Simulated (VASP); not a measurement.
## Potential calculation of GaP (part 1 of 2)

- system: GaP (Imm2, 4 atoms in the cell)
- method: Kohn-Sham DFT of a periodic cell, LDA, VASP PAW LDA potentials, recommended, no spin polarisation (VASP 6.6.1)

The structure was built on a prototype by a generator; it need not be a known phase.

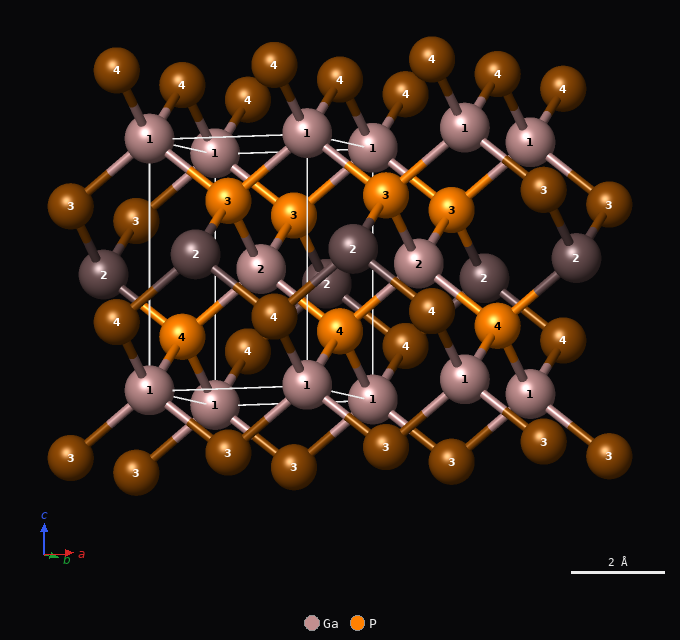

Fig. 1: The structure as given in the input (ball-and-stick view of the cell of the calculation, set on other vectors, repeated 2 × 1 × 1, seen at an oblique angle; neighbours outside the cell are drawn fainter; atoms are numbered from 1 in the order of the input). An atom can appear more than once, as a periodic image. Near neighbours in the periodic cell (some may lie outside the picture): Ga has 4 P at 2.31 to 2.33 Å; P has 4 Ga at 2.31 to 2.33 Å.

## INCAR
```
  ALGO = Fast
  EDIFF = 1E-6
  ENCUT = 220
  ISIF = 2
  ISMEAR = 0
  LASPH = True
  LCHARG = True
  LREAL = False
  LVHAR = True
  LWAVE = False
  NELM = 60
  PREC = Accurate
  SIGMA = 0.02
```

## KPOINTS
```
k-points
0
Gamma
  3 2 3
```

## POSCAR
```
GaP                                     
1.0
    3.8520799298      0.0000000000      0.0000000000
    0.0000000000      5.4476636800      0.0000000000
    0.0000000000      0.0000000000      3.6537304545
  Ga              P             
     2     2
Direct
     0.0000000000000000    0.9959333417919760    0.0000000000000000
     0.5000000000000000    0.4959333417919760    0.5000000000000000
     0.0000000000000000    0.2540666582080240    0.5000000000000000
     0.5000000000000000    0.7540666582080240    0.0000000000000000
```

Run as:
```bash
cat potpaw_LDA.64/Ga_d/POTCAR potpaw_LDA.64/P/POTCAR > POTCAR
mpirun -np 1 vasp_std > vasp.out
```

## OSZICAR
```
N       E                     dE             d eps       ncg     rms          rms(c)
DAV:   1     0.159796171891E+03    0.15980E+03   -0.11766E+04   352   0.143E+03
DAV:   2    -0.646470043606E+01   -0.16626E+03   -0.16310E+03   382   0.315E+02
DAV:   3    -0.205917622756E+02   -0.14127E+02   -0.13923E+02   424   0.855E+01
DAV:   4    -0.209419121306E+02   -0.35015E+00   -0.34978E+00   446   0.135E+01
DAV:   5    -0.209510185103E+02   -0.91064E-02   -0.91043E-02   448   0.153E+00    0.813E+00
RMM:   6    -0.202493530988E+02    0.70167E+00   -0.13470E+00   458   0.845E+00    0.492E+00
RMM:   7    -0.201486252565E+02    0.10073E+00   -0.84297E-01   463   0.424E+00    0.178E+00
RMM:   8    -0.201331520901E+02    0.15473E-01   -0.86039E-02   463   0.247E+00    0.305E-01
RMM:   9    -0.201336013715E+02   -0.44928E-03   -0.15702E-02   511   0.923E-01    0.114E-01
RMM:  10    -0.201338940458E+02   -0.29267E-03   -0.37178E-03   515   0.444E-01    0.576E-02
RMM:  11    -0.201339720000E+02   -0.77954E-04   -0.10641E-03   525   0.266E-01    0.439E-02
RMM:  12    -0.201339650249E+02    0.69751E-05   -0.32643E-04   521   0.121E-01    0.904E-03
RMM:  13    -0.201339741783E+02   -0.91534E-05   -0.91437E-05   541   0.545E-02    0.858E-03
RMM:  14    -0.201339746892E+02   -0.51094E-06   -0.20655E-05   382   0.235E-02    0.527E-03
RMM:  15    -0.201339752397E+02   -0.55050E-06   -0.78989E-06   304   0.154E-02
   1 F= -.20133975E+02 E0= -.20133975E+02  d E =-.993494E-13
```

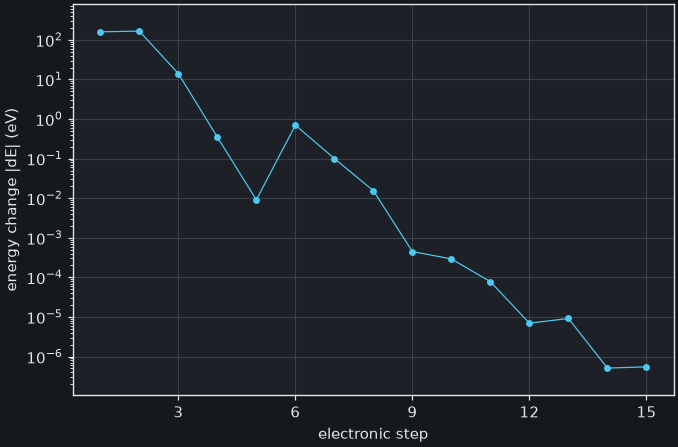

Fig. 2: Convergence of the self-consistent field: energy change |dE| against the electronic step. It takes 15 electronic steps. The density is held fixed in the first few steps, and dE rises again when its update begins.

## Parts of OUTCAR
```
EDIFF = 1E-6
   ENCUT = 220
   ISIF = 2
   ISMEAR = 0
   LASPH = True
   LREAL = False
   NELM = 60
   PREC = Accurate

 ion  position               nearest neighbor table
   1  0.000  0.996  0.000-   3 2.31   3 2.31   4 2.33   4 2.33
   2  0.500  0.496  0.500-   4 2.31   4 2.31   3 2.33   3 2.33
   3  0.000  0.254  0.500-   1 2.31   1 2.31   2 2.33   2 2.33
   4  0.500  0.754  0.000-   2 2.31   2 2.31   1 2.33   1 2.33

  LATTYP: Found a simple orthorhombic cell.
 ALAT       =     3.6537304545
 B/A-ratio  =     1.0542868386
 C/A-ratio  =     1.4909867457

  Lattice vectors:

 A1 = (   0.0000000000,   0.0000000000,   3.6537304545)
 A2 = (   3.8520799298,   0.0000000000,   0.0000000000)
 A3 = (   0.0000000000,   5.4476636800,   0.0000000000)

Analysis of symmetry for initial positions (statically):
=====================================================================
 Subroutine PRICEL returns following result:

  LATTYP: Found a body centered orthorhombic cell.
 ALAT       =     3.6537304545
 B/A-ratio  =     1.0542868386
 C/A-ratio  =     1.4909867457

  Lattice vectors:

 A1 = (  -1.9260399649,  -2.7238318400,  -1.8268652272)
 A2 = (   1.9260399649,  -2.7238318400,   1.8268652272)
 A3 = (  -1.9260399649,   2.7238318400,   1.8268652273)

   2 primitive cells build up your supercell.

 Routine SETGRP: Setting up the symmetry group for a
 simple orthorhombic supercell.

 Subroutine GETGRP returns: Found  4 space group operations
 (whereof  4 operations were pure point group operations)
 out of a pool of  8 trial point group operations.

The static configuration has the point symmetry C_2v.

Analysis of symmetry for dynamics (positions and initial velocities):
=====================================================================
 Subroutine PRICEL returns following result:

  LATTYP: Found a body centered orthorhombic cell.
 ALAT       =     3.6537304545
 B/A-ratio  =     1.0542868386
 C/A-ratio  =     1.4909867457

  Lattice vectors:

 A1 = (  -1.9260399649,  -2.7238318400,  -1.8268652272)
 A2 = (   1.9260399649,  -2.7238318400,   1.8268652272)
 A3 = (  -1.9260399649,   2.7238318400,   1.8268652273)

   2 primitive cells build up your supercell.

 Routine SETGRP: Setting up the symmetry group for a
 simple orthorhombic supercell.

 Subroutine GETGRP returns: Found  4 space group operations
 (whereof  4 operations were pure point group operations)
 out of a pool of  8 trial point group operations.

The dynamic configuration has the point symmetry C_2v.

 Subroutine INISYM returns: Found  4 space group operations
 (whereof  4 operations are pure point group operations),
 and found     2 'primitive' translations

----------------------------------------------------------------------------------------

                                     Primitive cell

  volume of cell :      38.3365

  direct lattice vectors                    reciprocal lattice vectors
    -1.926039965 -2.723831840 -1.826865227    -0.259600013 -0.183564930  0.000000000
     1.926039965 -2.723831840  1.826865227     0.000000000 -0.183564930  0.273692877
    -1.926039965  2.723831840  1.826865227    -0.259600013  0.000000000  0.273692877

  length of vectors
     3.803462422  3.803462422  3.803462422     0.317943785  0.329551019  0.377226666

  position of ions in fractional coordinates (direct lattice)
     0.004066658  0.004066658  0.000000000
     0.745933342  0.245933342  0.500000000

  ion indices of the primitive-cell ions
   primitive index   ion index
                 1           1
                 2           4

----------------------------------------------------------------------------------------

 KPOINTS: k-points

Automatic generation of k-mesh.
 Grid dimensions read from file:
 generate k-points for:    3    2    3

 Generating k-lattice:

  Cartesian coordinates                     Fractional coordinates (reciprocal lattice)
     0.086533338  0.000000000  0.000000000     0.333333333  0.000000000  0.000000000
     0.000000000  0.091782465  0.000000000     0.000000000  0.500000000  0.000000000
     0.000000000  0.000000000  0.091230959     0.000000000  0.000000000  0.333333333

  Length of vectors
     0.086533338  0.091782465  0.091230959

  Shift w.r.t. Gamma in fractional coordinates (k-lattice)
     0.000000000  0.000000000  0.000000000

 Subroutine IBZKPT returns following result:
 ===========================================

 Found      8 irreducible k-points:

 Following reciprocal coordinates:
            Coordinates               Weight
  0.000000  0.000000  0.000000      1.000000
  0.333333  0.000000  0.000000      2.000000
  0.000000  0.500000  0.000000      1.000000
  0.333333  0.500000  0.000000      2.000000
  0.000000  0.000000  0.333333      2.000000
  0.333333  0.000000  0.333333      4.000000
  0.000000  0.500000  0.333333      2.000000
  0.333333  0.500000  0.333333      4.000000
   k-points           NKPTS =      8   k-points in BZ     NKDIM =      8   number of bands    NBANDS=     22
   number of dos      NEDOS =    301   number of ions     NIONS =      4
   total plane-waves  NPLWV =  10080
   dimension x,y,z NGX =    20 NGY =   28 NGZ =   18
   dimension x,y,z NGXF=    40 NGYF=   56 NGZF=   36
   ions per type =               2   2
   NGX,Y,Z   is equivalent  to a cutoff of   8.63,  8.54,  8.19 a.u.
   NGXF,Y,Z  is equivalent  to a cutoff of  17.26, 17.09, 16.38 a.u.
 SYSTEM =  unknown system
   PREC   = accura    normal or accurate (medium, high low for compatibility)
   ISTART =      0    job   : 0-new  1-cont  2-samecut
   ICHARG =      2    charge: 1-file 2-atom 10-const
   ISPIN  =      1    spin polarized calculation?
   LNONCOLLINEAR =      F non collinear calculations
   LSORBIT =      F    spin-orbit coupling
   LASPH  =      T    aspherical Exc in radial PAW
   ENCUT  =  220.0 eV  16.17 Ry    4.02 a.u.   4.66  6.59  4.42*2*pi/ulx,y,z
   NELM   =     60;   NELMIN=  2; NELMDL= -5     # of ELM steps
   EDIFF  = 0.1E-05   stopping-criterion for ELM
   LREAL  =      F    real-space projection
   EDIFFG = 0.1E-04   stopping-criterion for IOM
   NSW    =      0    number of steps for IOM
   IBRION =     -1    ionic relax: 0-MD 1-quasi-New 2-CG
   NFREE  =      0    steps in history (QN), initial steepest desc. (CG)
   ISIF   =      2    stress and relaxation
   ISYM   =      2    0-nonsym 1-usesym 2-fastsym
   POTIM  = 0.5000    time-step for ionic-motion
   TEBEG  =    0.0;   TEEND  =   0.0 temperature during run
   PSTRESS=    0.0 pullay stress
   NELECT =      36.0000    total number of electrons
   NUPDOWN=      -1.0000    fix difference up-down
   EMIN   =  10.00;   EMAX   =-10.00  energy-range for DOS
   EFERMI =   0.00;   METHOD = LEGACY
   ISMEAR =     0;   SIGMA  =   0.02  broadening in eV -4-tet -1-fermi 0-gaus
   EFERMI_NEDOS =   21; number of points for ismear=-14 and -15
   IALGO  =     68    algorithm
   IMIX   =      4    mixing-type and parameters
     AMIX     =   0.40;   BMIX     =  1.00
     AMIX_MAG =   1.60;   BMIX_MAG =  1.00
  volume/ion in A,a.u.               =      19.17       129.35
  Fermi-wavevector in a.u.,A,eV,Ry     =   1.272414  2.404513 22.028327  1.619036
  Thomas-Fermi vector in A             =   2.405293
   LORBIT       =      0    0 simple, 1 ext, 2 COOP (PROOUT), +10 PAW based schemes
   GGA     = CA    functional components
   LHFCALC =     F    Hartree Fock is set to
   AEXX    =    0.0000 exact exchange contribution
   IVDW    =     0    specifies the selected vdW correction
   LEPSILON=     F    determine dielectric tensor
   LRPA    =     F    only Hartree local field effects (RPA)
 non-spin polarized calculation
 RMM-DIIS sequential band-by-band and
 Gauss-broadening in eV      SIGMA  =   0.02
  energy-cutoff  :      220.00
  volume of cell :       76.67
 maximum number of plane-waves:       580
 NGX is ok and might be reduce to    18
   NGX =  9   NGY = 13   NGZ =  9
```

The VASP run behind this (4 atoms in its input) needed 4.7 s of wall time on one MPI rank of Intel Xeon Platinum 8488C (Sapphire Rapids). The host was shared with other jobs.
